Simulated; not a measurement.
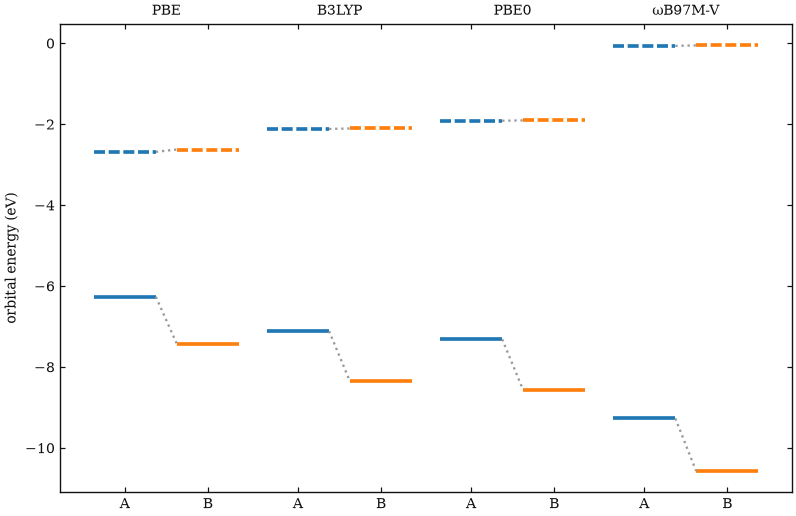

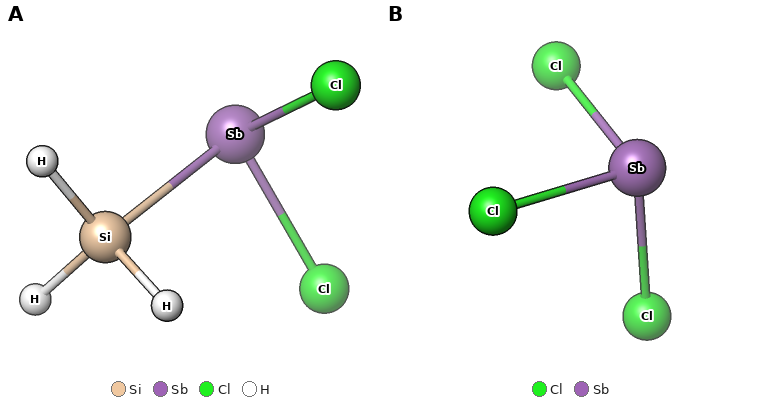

One change: A, SiSbH₃Cl₂ (SMILES [SiH3][Sb]([Cl])[Cl]), becomes B, SbCl₃ (SMILES [Cl][Sb]([Cl])[Cl]). SiH₃ on Sb is replaced by Cl. HOMO (solid) and LUMO (dashed) computed in def2-TZVPP at PBE0-D4/def2-TZVP geometries, both minima by their frequencies, gas phase.

Question: What does the change do to HOMO and LUMO?

Answer: PBE: the HOMO falls by 1.16 eV, the LUMO rises by 0.06 eV, and the separation goes from 3.58 to 4.80 eV. B3LYP: the HOMO falls by 1.24 eV, the LUMO hardly moves, and the separation goes from 4.99 to 6.24 eV. PBE0: the HOMO falls by 1.25 eV, the LUMO hardly moves, and the separation goes from 5.40 to 6.65 eV. ωB97M-V: the HOMO falls by 1.30 eV, the LUMO hardly moves, and the separation goes from 9.21 to 10.52 eV.

Question: Do the functionals agree on the effect?

Answer: They agree on the direction for both levels; the HOMO shift lies between −1.30 and −1.16 eV and the LUMO shift between 0.01 and 0.06 eV, while the separations themselves differ by up to 5.7 eV between functionals.

Caveats: core potentials past krypton; spin-orbit coupling is left out, and with Sb it can shift these values.
